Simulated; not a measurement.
# PbO (model cell, started as zinc blende): following an unstable mode, part 2 of 3

Which phase does PbO (model cell, started as zinc blende) fall into along its unstable mode, and how much energy does it gain?

DFT PBEsol, scalar-relativistic, plane waves, PAW.

So far, highest frequency on the path or at a solved wavevector (cm⁻¹): step 2 (response at finite wavevector) 348. Also lowest frequency on the path (cm⁻¹): step 2 -141.

The structure was built from a prototype and need not be the compound's stable phase.

### Step 6. Relaxation from the frozen mode

Starting from the lowest point found, all atoms and the cell are let go, so that strain and other modes of the same symmetry can join in.

input.yaml

```yaml
crystal:
  lattice:
    - [0.0, -2.7862023436, -2.7862023436]
    - [0.0, 2.7862023436, -2.7862023436]
    - [5.5724046872, 0.0, 0.0]
  atoms:
    - { symbol: Pb, position: [0.5062523343, 0.5, 0.5] }
    - { symbol: Pb, position: [-0.0062523343, 0.0, 0.0] }
    - { symbol: O, position: [0.0812123967, 0.5, 0.75] }
    - { symbol: O, position: [0.4187876033, 0.0, 0.25] }
kpoints:
  mp_grid: { grid: [8, 8, 6] }
hamiltonian:
  xc: pbesol
scf:
  occupations: { method: fixed }
output:
  forces: true
  stress: true
  eigenvalues: true
relax:
  adjacent_minimum: "off"
  f_tol: 0.002
  max_steps: 120
  cell: { stress_tol: 0.03 }
```

Launch:

```
$ dft run input.yaml --threads 4 --pin off --max-ram 7168MiB --backend cpu --events-out ev --progress --plain --runs-dir out
```

Numbers of over 12 decimals in the logs are rounded to 6 here.

What it wrote:

```text
[...]
Crystal: 4 atoms, lattice volume = 86.516 Å³
Basis set: ecut = 420 eV, 1715 PW (Γ), exchange–correlation on 54×54×80 points (8 copies of the dense FFT grid, shifted against one another)
Bands: 24, of which v1, the nominal top of the filled ones, is band 20 counted from 1 (19 counted from 0)
Symmetry: 4 space group operations
[...]
k-points: 100 of 384 (time reversal used)
[...]
SCF iter   1: F=—  HF=-24630.048040 eV  |F-HF|=—  |Δ(HF+E_count)|=         —  Δρ=1.86e-2  dr2=3.06e-1  ethr=1.77e-3  ⟨swp⟩=5.0  Hψ=8983  notcnv=0  defer=193
[...]
SCF iter   8: F=-24629.991957 eV  HF=-24629.991957 eV  |F-HF|=2.36e-10  |Δ(HF+E_count)|=   5.89e-8  Δρ=1.53e-6  dr2=1.41e-9  ethr=2.50e-10  ⟨swp⟩=8.0  Hψ=13343  notcnv=0
SCF 1 converged in 8 iterations: F = -24629.991957 eV  dr2 = 1.41e-9
[...]
relax step   1: F+E_penalty+E_count = -24629.99195662 eV  Δ(F+E_penalty+E_count) = +0.000e0 eV  max|allowed force component| = 4.825e-1 eV/Å  Δτ_max = 0.0000 Å  P = +0.372 GPa  Ω = 86.516 Å³  (8 SCF iters, dr2 threshold 1.00e-7 eV, accepted)
Crystal: 4 atoms, lattice volume = 83.917 Å³
Basis set: ecut = 420 eV, 1659 PW (Γ), exchange–correlation on 54×54×80 points (8 copies of the dense FFT grid, shifted against one another)
[...]
iter 1 solved again at ethr=3.36e-4 eV; its pass at ethr=3.10e-3 eV (dr2=1.34e-1 eV) is discarded
[...]
SCF iter   7: F=-24630.106576 eV  HF=-24630.106576 eV  |F-HF|=6.48e-8  |Δ(HF+E_count)|=   1.71e-6  Δρ=8.82e-6  dr2=6.98e-8  ethr=1.00e-9  ⟨swp⟩=9.7  Hψ=14917  notcnv=0
SCF 2 converged in 7 iterations: F = -24630.106576 eV  dr2 = 6.98e-8
[...]
relax step   2: F+E_penalty+E_count = -24630.10657600 eV  Δ(F+E_penalty+E_count) = -1.146e-1 eV  max|allowed force component| = 3.529e-1 eV/Å  Δτ_max = 0.1947 Å  P = -2.350 GPa  Ω = 83.917 Å³  energy of the carried Pulay correction = +4.998e-3 eV  (7 SCF iters, dr2 threshold 4.00e-7 eV, accepted)
Crystal: 4 atoms, lattice volume = 82.388 Å³
Basis set: ecut = 420 eV, 1627 PW (Γ), exchange–correlation on 54×54×80 points (8 copies of the dense FFT grid, shifted against one another)
[...]
SCF iter   6: F=-24630.176211 eV  HF=-24630.176211 eV  |F-HF|=5.35e-8  |Δ(HF+E_count)|=   1.08e-6  Δρ=8.21e-6  dr2=5.93e-8  ethr=1.00e-9  ⟨swp⟩=9.7  Hψ=14881  notcnv=0
SCF 3 converged in 6 iterations: F = -24630.176211 eV  dr2 = 5.93e-8
relax step   3: F+E_penalty+E_count = -24630.17621109 eV  Δ(F+E_penalty+E_count) = -6.964e-2 eV  max|allowed force component| = 2.306e-1 eV/Å  Δτ_max = 0.0357 Å  P = -0.955 GPa  Ω = 82.388 Å³  energy of the carried Pulay correction = +8.010e-3 eV  (6 SCF iters, dr2 threshold 4.00e-7 eV, accepted)
[... from here on, the SCF cycles and remarks between the steps are left out ...]
relax step   4: F+E_penalty+E_count = -24630.29743985 eV  Δ(F+E_penalty+E_count) = -1.212e-1 eV  max|allowed force component| = 2.227e-1 eV/Å  Δτ_max = 0.1953 Å  P = -0.036 GPa  Ω = 79.136 Å³  energy of the carried Pulay correction = +1.460e-2 eV  (7 SCF iters, dr2 threshold 4.00e-7 eV, accepted)
relax step   5: F+E_penalty+E_count = -24630.38728597 eV  Δ(F+E_penalty+E_count) = -8.985e-2 eV  max|allowed force component| = 2.478e-1 eV/Å  Δτ_max = 0.1950 Å  P = -1.392 GPa  Ω = 78.599 Å³  energy of the carried Pulay correction = +1.572e-2 eV  (7 SCF iters, dr2 threshold 4.00e-7 eV, accepted)
relax step   6: F+E_penalty+E_count = -24630.48825501 eV  Δ(F+E_penalty+E_count) = -1.010e-1 eV  max|allowed force component| = 1.462e-1 eV/Å  Δτ_max = 0.1954 Å  P = -0.248 GPa  Ω = 77.420 Å³  energy of the carried Pulay correction = +1.819e-2 eV  (7 SCF iters, dr2 threshold 4.00e-7 eV, accepted)
relax step   7: F+E_penalty+E_count = -24630.53729440 eV  Δ(F+E_penalty+E_count) = -4.904e-2 eV  max|allowed force component| = 4.633e-2 eV/Å  Δτ_max = 0.1451 Å  P = +0.020 GPa  Ω = 78.796 Å³  energy of the carried Pulay correction = +1.531e-2 eV  (7 SCF iters, dr2 threshold 4.00e-7 eV, accepted)
relax step   8: F+E_penalty+E_count = -24630.55759062 eV  Δ(F+E_penalty+E_count) = -2.030e-2 eV  max|allowed force component| = 3.918e-2 eV/Å  Δτ_max = 0.0265 Å  P = +0.094 GPa  Ω = 78.699 Å³  energy of the carried Pulay correction = +1.551e-2 eV  (6 SCF iters, dr2 threshold 4.00e-7 eV, accepted)
relax step   9: F+E_penalty+E_count = -24630.59812990 eV  Δ(F+E_penalty+E_count) = -4.054e-2 eV  max|allowed force component| = 1.329e-1 eV/Å  Δτ_max = 0.0622 Å  P = -0.214 GPa  Ω = 78.314 Å³  energy of the carried Pulay correction = +1.631e-2 eV  (7 SCF iters, dr2 threshold 4.00e-7 eV, accepted)
relax step  10: F+E_penalty+E_count = -24630.64956732 eV  Δ(F+E_penalty+E_count) = -5.144e-2 eV  max|allowed force component| = 1.782e-1 eV/Å  Δτ_max = 0.0804 Å  P = -0.412 GPa  Ω = 76.834 Å³  energy of the carried Pulay correction = +1.943e-2 eV  (6 SCF iters, dr2 threshold 4.00e-7 eV, accepted)
relax step  11: F+E_penalty+E_count = -24630.70728986 eV  Δ(F+E_penalty+E_count) = -5.772e-2 eV  max|allowed force component| = 2.905e-1 eV/Å  Δτ_max = 0.0810 Å  P = +0.580 GPa  Ω = 75.240 Å³  energy of the carried Pulay correction = +2.285e-2 eV  (6 SCF iters, dr2 threshold 4.00e-7 eV, accepted)
relax step  12: F+E_penalty+E_count = -24630.76234262 eV  Δ(F+E_penalty+E_count) = -5.505e-2 eV  max|allowed force component| = 4.126e-1 eV/Å  Δτ_max = 0.1636 Å  P = -1.274 GPa  Ω = 74.079 Å³  energy of the carried Pulay correction = +2.539e-2 eV  (7 SCF iters, dr2 threshold 4.00e-7 eV, accepted)
relax step  13: F+E_penalty+E_count = -24630.53560081 eV  Δ(F+E_penalty+E_count) = +2.267e-1 eV  max|allowed force component| = 1.111e0 eV/Å  Δτ_max = 0.0851 Å  P = +9.792 GPa  Ω = 70.735 Å³  energy of the carried Pulay correction = +3.290e-2 eV  (7 SCF iters, dr2 threshold 4.00e-7 eV, rejected (line search))
relax step  14: F+E_penalty+E_count = -24630.79786776 eV  Δ(F+E_penalty+E_count) = -3.553e-2 eV  max|allowed force component| = 3.486e-2 eV/Å  Δτ_max = 0.0298 Å  P = +0.249 GPa  Ω = 74.009 Å³  energy of the carried Pulay correction = +2.554e-2 eV  (10 SCF iters, accepted)
relax step  15: F+E_penalty+E_count = -24630.79822045 eV  Δ(F+E_penalty+E_count) = -3.527e-4 eV  max|allowed force component| = 5.856e-4 eV/Å  Δτ_max = 0.0298 Å  P = -0.314 GPa  Ω = 74.962 Å³  energy of the carried Pulay correction = +2.346e-2 eV  (6 SCF iters, dr2 threshold 4.00e-7 eV, accepted)
[...]
relax step  19: F+E_penalty+E_count = -24630.87454044 eV  Δ(F+E_penalty+E_count) = -2.504e-2 eV  max|allowed force component| = 3.467e-3 eV/Å  Δτ_max = 0.0341 Å  P = +0.601 GPa  Ω = 75.844 Å³  energy of the carried Pulay correction = -3.020e-3 eV  (6 SCF iters, dr2 threshold 4.00e-7 eV, accepted)
relax step  20: F+E_penalty+E_count = -24630.88007093 eV  Δ(F+E_penalty+E_count) = -5.530e-3 eV  max|allowed force component| = 7.455e-2 eV/Å  Δτ_max = 0.0244 Å  P = -0.564 GPa  Ω = 78.468 Å³  energy of the carried Pulay correction = -8.794e-3 eV  (6 SCF iters, dr2 threshold 4.00e-7 eV, accepted)
relax step  21: F+E_penalty+E_count = -24630.87476698 eV  Δ(F+E_penalty+E_count) = +5.304e-3 eV  max|allowed force component| = 2.169e-1 eV/Å  Δτ_max = 0.0217 Å  P = +0.923 GPa  Ω = 78.466 Å³  energy of the carried Pulay correction = -8.818e-3 eV  (6 SCF iters, dr2 threshold 4.00e-7 eV, rejected (line search))
relax step  22: F+E_penalty+E_count = -24630.88179341 eV  Δ(F+E_penalty+E_count) = -1.722e-3 eV  max|allowed force component| = 1.733e-3 eV/Å  Δτ_max = 0.0026 Å  P = -0.068 GPa  Ω = 78.163 Å³  energy of the carried Pulay correction = -8.152e-3 eV  (9 SCF iters, accepted)
relax step  23: F+E_penalty+E_count = -24630.88197374 eV  Δ(F+E_penalty+E_count) = -1.803e-4 eV  max|allowed force component| = 5.404e-4 eV/Å  Δτ_max = 0.0005 Å  P = -0.005 GPa  Ω = 78.086 Å³  energy of the carried Pulay correction = -7.992e-3 eV  (5 SCF iters, dr2 threshold 2.16e-8 eV, accepted)
relax step  24: F+E_penalty+E_count = -24630.90099464 eV  Δ(F+E_penalty+E_count) = -1.902e-2 eV  max|allowed force component| = 1.749e-3 eV/Å  Δτ_max = 0.0000 Å  P = +0.324 GPa  Ω = 78.086 Å³  stress off target by 7.58e-1 GPa  SCF on the basis re-selected at this cell (its energy is not comparable with the rows above)  (7 SCF iters)
relax step  25: F+E_penalty+E_count = -24630.90355389 eV  Δ(F+E_penalty+E_count) = -2.559e-3 eV  max|allowed force component| = 1.098e-3 eV/Å  Δτ_max = 0.0133 Å  P = +0.174 GPa  Ω = 79.276 Å³  energy of the carried Pulay correction = -2.719e-3 eV  (5 SCF iters, dr2 threshold 4.00e-7 eV, accepted)
relax step  26: F+E_penalty+E_count = -24630.90245805 eV  Δ(F+E_penalty+E_count) = +1.096e-3 eV  max|allowed force component| = 7.938e-3 eV/Å  Δτ_max = 0.0089 Å  P = +0.018 GPa  Ω = 80.099 Å³  energy of the carried Pulay correction = -4.765e-3 eV  (5 SCF iters, dr2 threshold 2.58e-7 eV, accepted)
relax step  27: F+E_penalty+E_count = -24630.90231821 eV  Δ(F+E_penalty+E_count) = +1.398e-4 eV  max|allowed force component| = 2.567e-4 eV/Å  Δτ_max = 0.0011 Å  P = -0.007 GPa  Ω = 80.170 Å³  energy of the carried Pulay correction = -4.954e-3 eV  (5 SCF iters, dr2 threshold 2.04e-8 eV, accepted)
relax step  28: F+E_penalty+E_count = -24630.90877071 eV  Δ(F+E_penalty+E_count) = -6.452e-3 eV  max|allowed force component| = 5.609e-4 eV/Å  Δτ_max = 0.0000 Å  P = +0.032 GPa  Ω = 80.170 Å³  stress off target by 1.73e-1 GPa  SCF on the basis re-selected at this cell (its energy is not comparable with the rows above)  (6 SCF iters)
relax step  29: F+E_penalty+E_count = -24630.90822514 eV  Δ(F+E_penalty+E_count) = +5.456e-4 eV  max|allowed force component| = 4.791e-3 eV/Å  Δτ_max = 0.0061 Å  P = +0.047 GPa  Ω = 80.668 Å³  energy of the carried Pulay correction = -1.070e-3 eV  (5 SCF iters, dr2 threshold 7.48e-8 eV, accepted)
relax step  30: F+E_penalty+E_count = -24630.90804504 eV  Δ(F+E_penalty+E_count) = +1.801e-4 eV  max|allowed force component| = 1.820e-3 eV/Å  Δτ_max = 0.0010 Å  P = -0.003 GPa  Ω = 80.758 Å³  energy of the carried Pulay correction = -1.266e-3 eV  (5 SCF iters, dr2 threshold 1.26e-8 eV, accepted)
relax step  31: F+E_penalty+E_count = -24630.90798455 eV  Δ(F+E_penalty+E_count) = +6.050e-5 eV  max|allowed force component| = 1.161e-3 eV/Å  Δτ_max = 0.0012 Å  P = -0.002 GPa  Ω = 80.791 Å³  energy of the carried Pulay correction = -1.337e-3 eV  (7 SCF iters, accepted)
relax step  32: F+E_penalty+E_count = -24630.90803390 eV  Δ(F+E_penalty+E_count) = -4.935e-5 eV  max|allowed force component| = 1.296e-3 eV/Å  Δτ_max = 0.0027 Å  P = -0.013 GPa  Ω = 80.778 Å³  energy of the carried Pulay correction = -1.307e-3 eV  (7 SCF iters, accepted)
relax step  33: F+E_penalty+E_count = -24630.90815844 eV  Δ(F+E_penalty+E_count) = -1.245e-4 eV  max|allowed force component| = 3.522e-3 eV/Å  Δτ_max = 0.0020 Å  P = +0.001 GPa  Ω = 80.720 Å³  energy of the carried Pulay correction = -1.182e-3 eV  (7 SCF iters, rejected (line search))
relax step  34: F+E_penalty+E_count = -24630.90810549 eV  Δ(F+E_penalty+E_count) = -7.159e-5 eV  max|allowed force component| = 9.529e-4 eV/Å  Δτ_max = 0.0007 Å  P = +0.003 GPa  Ω = 80.746 Å³  energy of the carried Pulay correction = -1.238e-3 eV  (7 SCF iters, accepted)
relax step  35: F+E_penalty+E_count = -24630.90946078 eV  Δ(F+E_penalty+E_count) = -1.355e-3 eV  max|allowed force component| = 8.215e-4 eV/Å  Δτ_max = 0.0000 Å  P = +0.011 GPa  Ω = 80.746 Å³  stress off target by 3.96e-2 GPa  SCF on the basis re-selected at this cell (its energy is not comparable with the rows above)  (6 SCF iters)
relax step  36: F+E_penalty+E_count = -24630.90934401 eV  Δ(F+E_penalty+E_count) = +1.168e-4 eV  max|allowed force component| = 2.909e-4 eV/Å  Δτ_max = 0.0043 Å  P = +0.004 GPa  Ω = 80.830 Å³  energy of the carried Pulay correction = -1.769e-4 eV  (6 SCF iters, dr2 threshold 3.92e-9 eV, accepted)
[...]
SCF iter   7: F=-24630.909509 eV  HF=-24630.909509 eV  |F-HF|=3.64e-12  |Δ(HF+E_count)|=  3.64e-12  Δρ=4.49e-8  dr2=1.74e-12  ethr=1.00e-12  ⟨swp⟩=6.2  Hψ=10075  notcnv=0
SCF 37 converged in 7 iterations: F = -24630.909509 eV  dr2 = 1.74e-12
relax step  37: F+E_penalty+E_count = -24630.90950926 eV  Δ(F+E_penalty+E_count) = -1.652e-4 eV  max|allowed force component| = 3.029e-4 eV/Å  Δτ_max = 0.0000 Å  P = +0.005 GPa  Ω = 80.830 Å³  stress off target by 1.76e-2 GPa  SCF on the basis re-selected at this cell (its energy is not comparable with the rows above)  (7 SCF iters)
[...]
SCF converged after 7 iterations
Free energy (F): -24630.909509 eV
[...]
Internal energy: -24630.909509 eV  (E = F + TS)
E sigma→0 (E₀):  -24630.909509 eV
Fermi energy:    8.157149 eV
[...]
--- Forces (eV/Å), atoms counted from 1 ---
  atom   1  Pb    -0.00000593     0.00030289     0.00030289
  atom   2  Pb    -0.00000593    -0.00030289    -0.00030289
  atom   3  O      0.00000591     0.00025968     0.00025968
  atom   4  O      0.00000591    -0.00025968    -0.00025968
  max |Σ_I F_I| component: 4.11e-8 eV/Å
--- Stress (GPa, compression-positive) ---
       -0.016672       0.000000       0.000000
        0.000000       0.015346      -0.002300
        0.000000      -0.002300       0.015346
  P = ⅓ Tr σ = 0.0047 GPa (0.047 kbar)
--- Band table (eV; the first three rows and the last of 100) ---
  k-point 0: bands = [... 16 lower, 6.4546, 6.4821, 6.4847, 8.1395, 10.3968, 13.4017, 13.7497, 13.9035]
  k-point 1: bands = [... 16 lower, 5.9031, 6.2985, 6.4367, 8.1173, 11.1058, 12.2789, 13.7816, 13.9632]
  k-point 2: bands = [... 16 lower, 5.4882, 5.8063, 6.0749, 7.5436, 11.4340, 11.7884, 13.5789, 14.4190]
  k-point 99: bands = [... 16 lower, 5.9570, 5.9570, 7.1143, 7.1143, 11.6045, 11.6045, 12.7200, 12.7200]
--- Relaxed structure (32 steps of the walk, 29 accepted, 5 SCFs on fresh bases) ---
  F+E_penalty+E_count = -24630.90950926 eV   max|allowed force component| = 3.029e-4 eV/Å   (the final SCF, on the basis selected at the relaxed cell)
  cell:  # Å, volume = 80.8301 Å³
    - [0, -3.594754, -3.594754]
    - [0, 2.801904, -2.801904]
    - [4.012552, 0, 0]
  atoms:
    - { symbol: Pb, position: [0.483001, 0.5, 0.375000] }
    - { symbol: Pb, position: [0.016999, -1.0408340855860843e-17, -0.125000] }
    - { symbol: O, position: [0.252701, 0.500000, 0.875000] }
    - { symbol: O, position: [0.247299, 0.0, 0.375000] }
```

It took 91 s on 4 threads of Intel Xeon 6975P-C (Granite Rapids), shared host; peak memory 0.64 GiB; 5.8 min of CPU time.

Relaxation path (22 of 37):

```csv
step,energy less that of the first step (eV),largest force component (eV/Å),pressure (GPa),volume (Å³)
1,0.0000,0.4825,0.37,86.52
3,-0.1843,0.2306,-0.96,82.39
4,-0.3055,0.2227,-0.04,79.14
6,-0.4963,0.1462,-0.25,77.42
8,-0.5656,0.0392,0.09,78.70
10,-0.6576,0.1782,-0.41,76.83
11,-0.7153,0.2905,0.58,75.24
13,-0.5436,1.1111,9.79,70.74
15,-0.8063,0.0006,-0.31,74.96
16,-0.8074,0.0041,-0.02,74.61
18*,-0.8575,0.0057,0.70,74.54
20,-0.8881,0.0746,-0.56,78.47
22,-0.8898,0.0017,-0.07,78.16
23,-0.8900,0.0005,0.00,78.09
25,-0.9116,0.0011,0.17,79.28
27,-0.9104,0.0003,-0.01,80.17
28*,-0.9168,0.0006,0.03,80.17
30,-0.9161,0.0018,0.00,80.76
32,-0.9161,0.0013,-0.01,80.78
34,-0.9161,0.0010,0.00,80.75
35*,-0.9175,0.0008,0.01,80.75
37*,-0.9176,0.0003,0.00,80.83
```

Relaxation steps marked * repeat the geometry before them on a plane-wave basis chosen anew for their cell, so energy and pressure can jump there. Other such steps can lie between the rows shown. Relaxation steps 13, 21, 33 were tried and not accepted.

The run keeps the 4 symmetry operations that it works with, so distortions that break them were not tested.

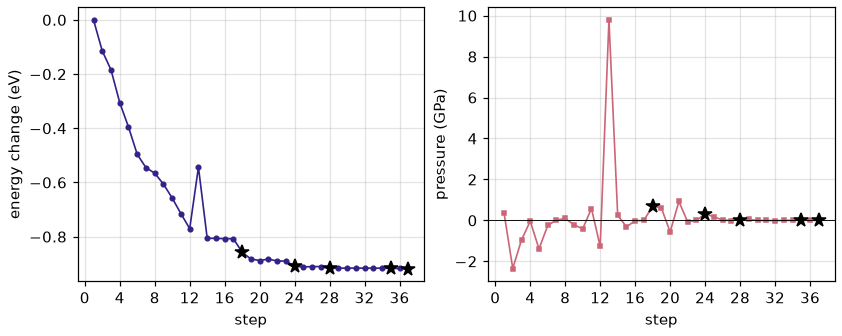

Energy and pressure along the relaxation. Stars mark steps on a basis chosen anew.

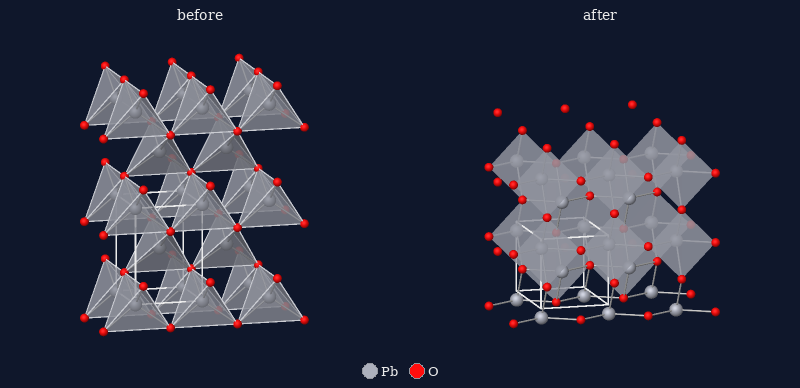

Before and after, at one scale. Bonds to atoms that aren't drawn are left out.

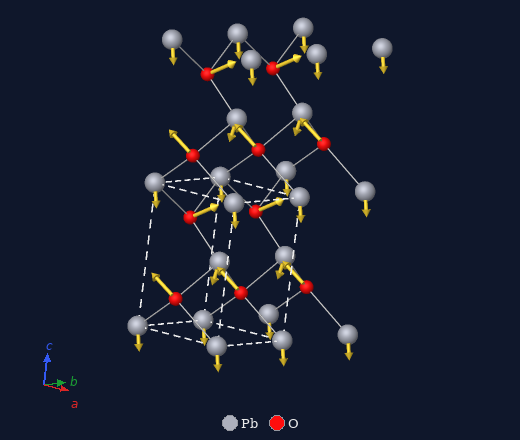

Displacements in the relaxation, exaggerated, measured against the changing cell; the longest in the cell stands for 1.01 Å. Bonds to atoms that aren't drawn are left out. 1×2×2 cells are drawn. Some periodic images of atoms are drawn too.

```csv
cell as run,before,after,change
a (Å),3.940,5.084,+29.0 %
b (Å),3.940,3.962,+0.6 %
c (Å),5.572,4.013,-28.0 %
volume (Å³/atom),21.63,20.21,-6.6 %
```

The atoms that moved most (Å, as changes of fractional coordinates times the final cell):

```csv
atom,dx,dy,dz,length
O4,0.502,0.616,0.616,1.006
O3,0.502,-0.616,-0.616,1.006
Pb1,-0.502,0.084,0.084,0.515
Pb2,-0.502,-0.084,-0.084,0.515
```

This step gave:

```
pressure          : 0.004673 GPa
gap on the k-mesh : 1.231 eV
volume per atom   : 20.21 Å³
```

The distorted start has space group Pmn2_1; the relaxation ends in Pmmn.

### Step 7. The new phase in its own primitive cell

The relaxed structure is symmetrised, reduced to its primitive cell and relaxed tightly, as its phonons need.

input.yaml

```yaml
crystal:
  lattice:
    - [3.9624906627, 0.0, 0.0]
    - [0.0, 4.0125519971, 0.0]
    - [0.0, 0.0, 5.0837505618]
  atoms:
    - { symbol: Pb, position: [0.5, 0.0, 0.2330014468] }
    - { symbol: Pb, position: [0.0, 0.5, 0.7669985532] }
    - { symbol: O, position: [0.5, 0.5, 0.002701297] }
    - { symbol: O, position: [0.0, 0.0, 0.997298703] }
kpoints:
  mp_grid: { grid: [6, 6, 6] }
hamiltonian:
  xc: pbesol
scf:
  occupations: { method: fixed }
output:
  forces: true
  stress: true
  eigenvalues: true
relax:
  adjacent_minimum: "off"
  f_tol: 0.001
  max_steps: 60
  cell: { stress_tol: 0.01 }
```

What it wrote:

```text
[...]
Crystal: 4 atoms, lattice volume = 80.830 Å³
Basis set: ecut = 420 eV, 1593 PW (Γ), exchange–correlation on 54×54×72 points (8 copies of the dense FFT grid, shifted against one another)
Bands: 24, of which v1, the nominal top of the filled ones, is band 20 counted from 1 (19 counted from 0)
Symmetry: 8 space group operations
[...]
k-points: 64 of 216
[...]
--- Relaxed structure (11 steps of the walk, 9 accepted, 3 SCFs on fresh bases) ---
[...]
cell:  # Å, volume = 80.8981 Å³
    - [3.982115, 0.0, 0.0]
    - [0.0, 3.992139, 0.0]
    - [0.0, 0.0, 5.088838]
  atoms:
    - { symbol: Pb, position: [0.5, 0.0, 0.232828] }
    - { symbol: Pb, position: [0.0, 0.5, 0.767172] }
    - { symbol: O, position: [0.5, 0.5, 0.000531904] }
    - { symbol: O, position: [0.0, 0.0, 0.999468] }
[key lines of the parts left out:]
SCF converged after 7 iterations
Free energy (F): -24630.909508 eV
Fermi energy:    8.131246 eV
P = ⅓ Tr σ = -0.0001 GPa (-0.001 kbar)
```

Wall time 14 s (4 threads); peak memory 0.5 GiB.

Step by step:

```csv
step,energy less that of the first step (eV),largest force component (eV/Å),pressure (GPa),volume (Å³)
1,0.0000,0.0007,0.00,80.83
2,0.0001,0.0020,0.00,80.87
3,0.0004,0.0201,-0.08,80.99
4,0.0001,0.0033,0.01,80.90
5,0.0002,0.0034,-0.02,80.94
6,0.0001,0.0000,0.00,80.89
7*,-0.0001,0.0000,0.00,80.89
8,0.0000,0.0002,0.00,80.90
9,0.0000,0.0005,0.00,80.90
10*,-0.0001,0.0006,0.00,80.90
11,0.0000,0.0063,-0.03,80.92
12,0.0000,0.0001,0.00,80.90
13,-0.0001,0.0005,0.00,80.90
14*,-0.0001,0.0005,0.00,80.90
```

Relaxation steps marked * repeat the geometry before them on a plane-wave basis chosen anew for their cell, so energy and pressure can jump there. Relaxation steps 3, 11 were tried and not accepted.

Forces are held to the 8 operations that the run works with; a distortion that breaks them can't arise in this run.

```csv
"conventional cell, symmetrised",before,after,change
a (Å),3.962,3.982,+0.5 %
b (Å),4.013,3.992,-0.5 %
c (Å),5.084,5.089,+0.1 %
volume (Å³/atom),20.21,20.22,+0.1 %
```

The atoms that moved most (Å, as changes of fractional coordinates times the final cell):

```csv
atom,dx,dy,dz,length
O4,0.000,0.000,0.011,0.011
O3,0.000,0.000,-0.011,0.011
```

Numbers from this step:

* pressure: -1.06e-4 GPa
* gap on the k-mesh: 1.250 eV
* volume per atom: 20.22 Å³
* direct gap on mesh: 2.209 eV

The largest force component left is 0.45 meV/Å and the pressure is 0.000 GPa, within the tolerances set. The cell now holds 20.22 Å³/atom.

(Continued in part 3 of 3.)

[Logs are printed without paths, hosts, clocks, repeated set-up lines and the standing remarks that a program may print on its own settings, such as how far it seeks lower states.]

[Hosts, paths, dates, database ids (printed as entryN), source tags and the programs' standing remarks are cut or masked in the printed files.]
